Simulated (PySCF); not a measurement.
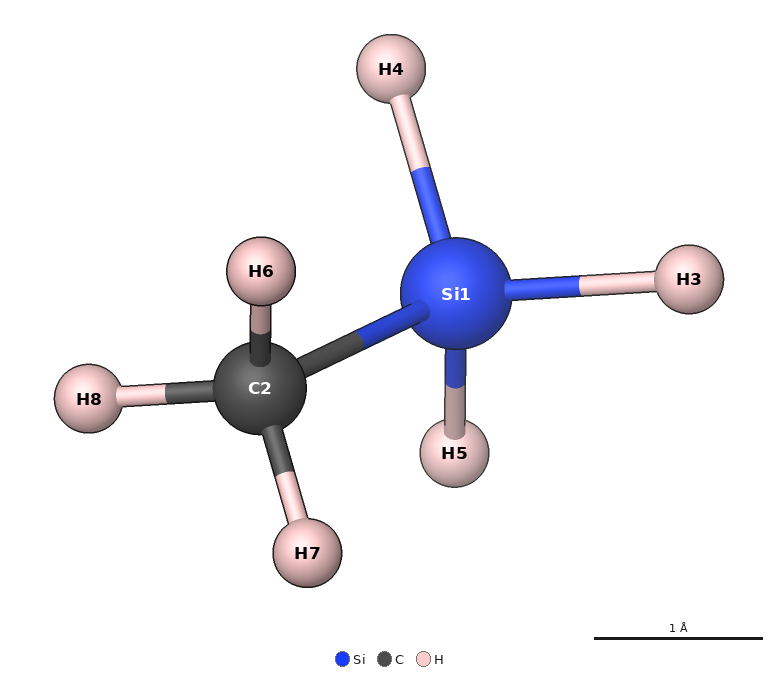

Atoms carry their numbers in the input. The computed structure is the end point of a PBE0-D4/def2-TZVP optimisation. No frequency run is at hand to confirm it as a minimum.

Which atoms are bonded, and how long are the bonds?

| bond | length (Å) |
| --- | --- |
| Si1–C2 | 1.871 |
| Si1–H3 | 1.488 |
| Si1–H4 | 1.488 |
| Si1–H5 | 1.488 |
| C2–H6 | 1.092 |
| C2–H7 | 1.092 |
| C2–H8 | 1.092 |

Cost: the PBE0-D4/def2-TZVP relaxation behind this (8 atoms in its input) took 14 s of wall time on 4 threads of Arm Neoverse V2. The host was shared with other jobs, which can slow a run.
